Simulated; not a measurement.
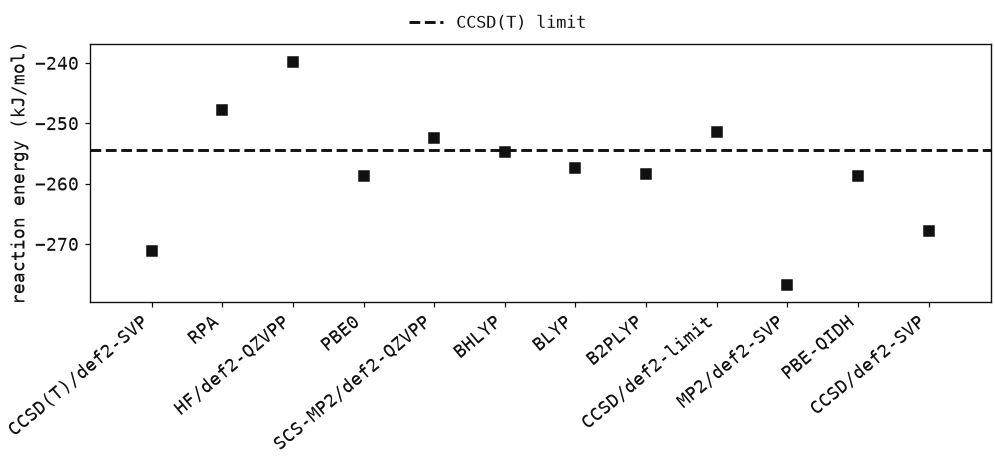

Electronic reaction energy of CH₈BNSi (B[SiH2]CN) → CH₈BNSi (CB(N)[SiH3]) (SMILES in brackets) at several levels (functionals in def2-TZVPP unless a basis is named), isolated molecules at PBE0-D4 triple-zeta geometries, minima by their frequencies, no zero-point or thermal terms. The line is frozen-core CCSD(T) at the basis limit (MP2 extrapolated from triple and quadruple zeta, plus CCSD(T) less MP2 in a smaller set). RPA, B2PLYP and PBE-QIDH hold a correlation term that converges slowly with the basis, so part of the distance to the limit is basis error. No dispersion term is added to B2PLYP and PBE-QIDH. The distance of CCSD(T)/def2-SVP, SCS-MP2/def2-QZVPP, MP2/def2-SVP and CCSD/def2-SVP to the limit includes basis error.

### What range do the values span, the line included?

From −276.7 kJ/mol (MP2/def2-SVP) to −239.8 kJ/mol (HF/def2-QZVPP).

### Give the values.

```csv
level,kJ/mol,less CCSD(T) limit
CCSD(T)/def2-SVP,−271.1,−16.7
RPA,−247.8,6.6
HF/def2-QZVPP,−239.8,14.6
PBE0,−258.8,−4.4
SCS-MP2/def2-QZVPP,−252.5,1.9
BHLYP,−254.7,−0.3
BLYP,−257.4,−3.0
B2PLYP,−258.4,−4.0
CCSD/def2-limit,−251.5,2.9
MP2/def2-SVP,−276.7,−22.3
PBE-QIDH,−258.7,−4.3
CCSD/def2-SVP,−267.9,−13.5
CCSD(T) limit,−254.4,0.0
```

Known limits of this run: one conformer of each flexible molecule.
